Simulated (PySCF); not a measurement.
Property calculation, with input and output: CH4AlO2

The run: property calculation of CH4AlO2, multiplicity 2. Method and program: HF/pc-2, UHF (PySCF 2.14.0).

The geometry comes from this level: PBE0-D4/def2-TZVP.

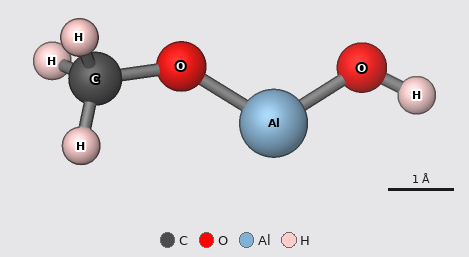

**Figure 1.** The input geometry (ball-and-stick view, seen at a tilt). Sticks mark near contacts. Bond lengths as drawn: Al–O 1.68 to 1.70 Å, C–H 1.09 to 1.10 Å, C–O 1.39 Å and H–O 0.96 Å.

Input file (job.py)
```python
from pyscf import gto

mol = gto.M(
    atom='''
C    0.292700   1.365900  -0.669900
O   -0.035800   0.282500   0.144300
Al  -0.062600  -1.399600   0.093000
O   -0.601900  -2.191900   1.497900
H    0.661200   1.058300  -1.655900
H   -0.585400   2.002400  -0.820800
H    1.070000   1.971500  -0.192500
H   -0.646300  -3.146000   1.548200
''',
    charge=0,
    basis='pc-2',
    verbose=3,
    max_memory=1860,
    spin=1,
)

mf = mol.UHF()
mf.conv_tol = 1e-10
mf.kernel()
if not mf.converged:
    mf = mf.newton().run(mf.mo_coeff, mf.mo_occ)

e_tot = mf.e_tot
print(f'total energy: {e_tot:.8f} hartree')
dip = mf.dip_moment()
pop, q = mf.mulliken_pop()
quad = mf.quad_moment()
```

Machine: 1 thread of Arm Neoverse V1, 24 GiB of memory available, shared host.

Run as:
```bash
OMP_NUM_THREADS=1 python job.py
```

Output
```
WARN: HOMO -0.165041921069523 >= LUMO -0.165041921069523

converged SCF energy = -431.99660773571  <S^2> = 0.75264838  2S+1 = 2.0026466
total energy: -431.99660774 hartree
Dipole moment(X, Y, Z, Debye):  0.72883, -1.05706, -2.05930
 ** Mulliken pop       alpha | beta **
pop of  0 C 1s        1.00407 | 1.00407
pop of  0 C 2s        0.10354 | 0.10364
pop of  0 C 3s        0.29552 | 0.29596
pop of  0 C 4s        0.04535 | 0.04633
pop of  0 C 2px       0.22973 | 0.22968
pop of  0 C 2py       0.19466 | 0.19512
pop of  0 C 2pz       0.21149 | 0.21154
pop of  0 C 3px       0.21437 | 0.21442
pop of  0 C 3py       0.16959 | 0.16866
pop of  0 C 3pz       0.18673 | 0.18651
pop of  0 C 4px       0.03777 | 0.03765
pop of  0 C 4py       0.00691 | 0.01250
pop of  0 C 4pz       0.02174 | 0.02166
pop of  0 C 3dxy      0.00223 | 0.00224
pop of  0 C 3dyz      0.00194 | 0.00195
pop of  0 C 3dz^2     0.00159 | 0.00157
pop of  0 C 3dxz      0.00109 | 0.00110
pop of  0 C 3dx2-y2    0.00083 | 0.00083
pop of  0 C 4dxy      0.01103 | 0.01110
pop of  0 C 4dyz      0.00873 | 0.00902
pop of  0 C 4dz^2     0.00982 | 0.00972
pop of  0 C 4dxz      0.00554 | 0.00552
pop of  0 C 4dx2-y2    0.00542 | 0.00547
pop of  0 C 4f-3      0.00037 | 0.00036
pop of  0 C 4f-2      0.00045 | 0.00045
pop of  0 C 4f-1      0.00066 | 0.00064
pop of  0 C 4f+0      0.00024 | 0.00024
pop of  0 C 4f+1      0.00011 | 0.00011
pop of  0 C 4f+2      0.00057 | 0.00057
pop of  0 C 4f+3      0.00029 | 0.00029
pop of  1 O 1s        1.00573 | 1.00567
pop of  1 O 2s        0.10991 | 0.10831
pop of  1 O 3s        0.48123 | 0.47489
pop of  1 O 4s        0.30942 | 0.31741
pop of  1 O 2px       0.35408 | 0.35555
pop of  1 O 2py       0.31322 | 0.29425
pop of  1 O 2pz       0.34353 | 0.33528
pop of  1 O 3px       0.39558 | 0.39746
pop of  1 O 3py       0.37013 | 0.35909
pop of  1 O 3pz       0.38724 | 0.38340
pop of  1 O 4px       0.15650 | 0.16043
pop of  1 O 4py       0.06369 | 0.06562
pop of  1 O 4pz       0.12686 | 0.14269
pop of  1 O 3dxy      0.00012 | 0.00011
pop of  1 O 3dyz      0.00030 | 0.00031
pop of  1 O 3dz^2     0.00011 | 0.00010
pop of  1 O 3dxz      0.00009 | 0.00008
pop of  1 O 3dx2-y2    0.00011 | 0.00010
pop of  1 O 4dxy      0.00217 | 0.00211
pop of  1 O 4dyz      0.00419 | 0.00417
pop of  1 O 4dz^2     0.00169 | 0.00162
pop of  1 O 4dxz      0.00119 | 0.00117
pop of  1 O 4dx2-y2    0.00150 | 0.00152
pop of  1 O 4f-3      0.00026 | 0.00024
pop of  1 O 4f-2      0.00020 | 0.00021
pop of  1 O 4f-1      0.00022 | 0.00022
pop of  1 O 4f+0      0.00017 | 0.00017
pop of  1 O 4f+1      0.00004 | 0.00004
pop of  1 O 4f+2      0.00042 | 0.00041
pop of  1 O 4f+3      0.00027 | 0.00026
pop of  2 Al 1s        0.99855 | 0.99858
pop of  2 Al 2s        0.14320 | 0.14278
pop of  2 Al 3s        0.84775 | 0.85404
pop of  2 Al 4s        0.30776 | 0.15456
pop of  2 Al 5s        0.42500 | 0.01563
pop of  2 Al 2px       0.98278 | 0.98305
pop of  2 Al 2py       0.98632 | 0.98576
pop of  2 Al 2pz       0.98593 | 0.98420
pop of  2 Al 3px       0.03940 | 0.03421
pop of  2 Al 3py       0.07253 | 0.06359
pop of  2 Al 3pz       0.07215 | 0.04474
pop of  2 Al 4px       0.07005 | 0.03669
pop of  2 Al 4py       0.11890 | 0.04558
pop of  2 Al 4pz       0.21165 | 0.02922
pop of  2 Al 5px       0.00875 | 0.00214
pop of  2 Al 5py       0.01818 | 0.00435
pop of  2 Al 5pz       0.04161 | 0.00059
pop of  2 Al 3dxy      0.00080 | 0.00073
pop of  2 Al 3dyz      0.00160 | 0.00120
pop of  2 Al 3dz^2     0.00107 | 0.00107
pop of  2 Al 3dxz      0.00051 | 0.00050
pop of  2 Al 3dx2-y2    0.00146 | 0.00120
pop of  2 Al 4dxy      0.02453 | 0.02244
pop of  2 Al 4dyz      0.03790 | 0.02688
pop of  2 Al 4dz^2     0.01842 | 0.01807
pop of  2 Al 4dxz      0.01017 | 0.01086
pop of  2 Al 4dx2-y2    0.02353 | 0.01879
pop of  2 Al 4f-3      0.00203 | 0.00200
pop of  2 Al 4f-2      0.00155 | 0.00162
pop of  2 Al 4f-1      0.00368 | 0.00355
pop of  2 Al 4f+0      0.00302 | 0.00327
pop of  2 Al 4f+1      0.00146 | 0.00148
pop of  2 Al 4f+2      0.00302 | 0.00329
pop of  2 Al 4f+3      0.00321 | 0.00343
pop of  3 O 1s        1.00570 | 1.00564
pop of  3 O 2s        0.11280 | 0.11127
pop of  3 O 3s        0.48215 | 0.47606
pop of  3 O 4s        0.27817 | 0.28783
pop of  3 O 2px       0.35551 | 0.35308
pop of  3 O 2py       0.28918 | 0.28669
pop of  3 O 2pz       0.36494 | 0.33538
pop of  3 O 3px       0.39172 | 0.39153
pop of  3 O 3py       0.31461 | 0.31342
pop of  3 O 3pz       0.39448 | 0.37766
pop of  3 O 4px       0.17647 | 0.18187
pop of  3 O 4py       0.07875 | 0.08035
pop of  3 O 4pz       0.12962 | 0.15411
pop of  3 O 3dxy      0.00002 | 0.00002
pop of  3 O 3dyz      0.00005 | 0.00004
pop of  3 O 3dz^2     0.00024 | 0.00023
pop of  3 O 3dxz      0.00006 | 0.00004
pop of  3 O 3dx2-y2    0.00045 | 0.00045
pop of  3 O 4dxy      0.00010 | 0.00010
pop of  3 O 4dyz      0.00067 | 0.00063
pop of  3 O 4dz^2     0.00189 | 0.00195
pop of  3 O 4dxz      0.00113 | 0.00116
pop of  3 O 4dx2-y2    0.00150 | 0.00144
pop of  3 O 4f-3      0.00015 | 0.00015
pop of  3 O 4f-2      0.00005 | 0.00004
pop of  3 O 4f-1      0.00005 | 0.00005
pop of  3 O 4f+0      0.00003 | 0.00002
pop of  3 O 4f+1      0.00003 | 0.00003
pop of  3 O 4f+2      0.00007 | 0.00006
pop of  3 O 4f+3      0.00006 | 0.00006
pop of  4 H 1s        0.21894 | 0.21923
pop of  4 H 2s        0.26782 | 0.26546
pop of  4 H 3s        0.02146 | 0.02080
pop of  4 H 2px       0.00061 | 0.00061
pop of  4 H 2py       0.00043 | 0.00042
pop of  4 H 2pz       0.00220 | 0.00221
pop of  4 H 3px       0.00444 | 0.00442
pop of  4 H 3py       0.00238 | 0.00251
pop of  4 H 3pz       0.01093 | 0.01094
pop of  4 H 3dxy      0.00009 | 0.00009
pop of  4 H 3dyz      0.00032 | 0.00032
pop of  4 H 3dz^2     0.00052 | 0.00052
pop of  4 H 3dxz      0.00036 | 0.00036
pop of  4 H 3dx2-y2    0.00003 | 0.00003
pop of  5 H 1s        0.21862 | 0.21867
pop of  5 H 2s        0.25595 | 0.25623
pop of  5 H 3s        0.01638 | 0.01732
pop of  5 H 2px       0.00186 | 0.00185
pop of  5 H 2py       0.00114 | 0.00114
pop of  5 H 2pz       0.00036 | 0.00036
pop of  5 H 3px       0.00863 | 0.00866
pop of  5 H 3py       0.00524 | 0.00517
pop of  5 H 3pz       0.00298 | 0.00299
pop of  5 H 3dxy      0.00055 | 0.00055
pop of  5 H 3dyz      0.00012 | 0.00012
pop of  5 H 3dz^2     0.00018 | 0.00018
pop of  5 H 3dxz      0.00019 | 0.00019
pop of  5 H 3dx2-y2    0.00027 | 0.00027
pop of  6 H 1s        0.21862 | 0.21867
pop of  6 H 2s        0.25582 | 0.25611
pop of  6 H 3s        0.01631 | 0.01726
pop of  6 H 2px       0.00156 | 0.00155
pop of  6 H 2py       0.00106 | 0.00106
pop of  6 H 2pz       0.00074 | 0.00073
pop of  6 H 3px       0.00769 | 0.00768
pop of  6 H 3py       0.00494 | 0.00488
pop of  6 H 3pz       0.00423 | 0.00427
pop of  6 H 3dxy      0.00042 | 0.00042
pop of  6 H 3dyz      0.00023 | 0.00023
pop of  6 H 3dz^2     0.00016 | 0.00016
pop of  6 H 3dxz      0.00029 | 0.00029
pop of  6 H 3dx2-y2    0.00021 | 0.00021
pop of  7 H 1s        0.19623 | 0.19779
pop of  7 H 2s        0.14018 | 0.13869
pop of  7 H 3s        0.00236 | -0.00023
pop of  7 H 2px       0.00138 | 0.00139
pop of  7 H 2py       0.00668 | 0.00663
pop of  7 H 2pz       0.00133 | 0.00128
pop of  7 H 3px       0.01212 | 0.01224
pop of  7 H 3py       0.01578 | 0.01622
pop of  7 H 3pz       0.01277 | 0.01343
pop of  7 H 3dxy      0.00100 | 0.00098
pop of  7 H 3dyz      0.00118 | 0.00109
pop of  7 H 3dz^2     0.00052 | 0.00053
pop of  7 H 3dxz      0.00001 | 0.00002
pop of  7 H 3dx2-y2    0.00157 | 0.00156
In total            20.00000 | 19.00000
 ** Mulliken atomic charges   ( Nelec_alpha | Nelec_beta ) **
charge of  0C =      0.44870  (     2.77238      2.77892 )
charge of  1O =     -0.84302  (     4.43013      4.41289 )
charge of  2Al =      1.03147  (     6.46847      5.50006 )
charge of  3O =     -0.74202  (     4.38064      4.36138 )
charge of  4H =     -0.05842  (     0.53051      0.52791 )
charge of  5H =     -0.02617  (     0.51246      0.51370 )
charge of  6H =     -0.02580  (     0.51227      0.51353 )
charge of  7H =      0.21525  (     0.39313      0.39162 )
Traceless quadrupole moment (Debye*A):
```

Key numbers

```csv
quantity,value
outcome,converged
total energy,−431.996608 hartree
basis functions,180
⟨S²⟩,0.753
dipole moment,2.43 D
wall time,35 s
peak memory,1.1 GiB
```
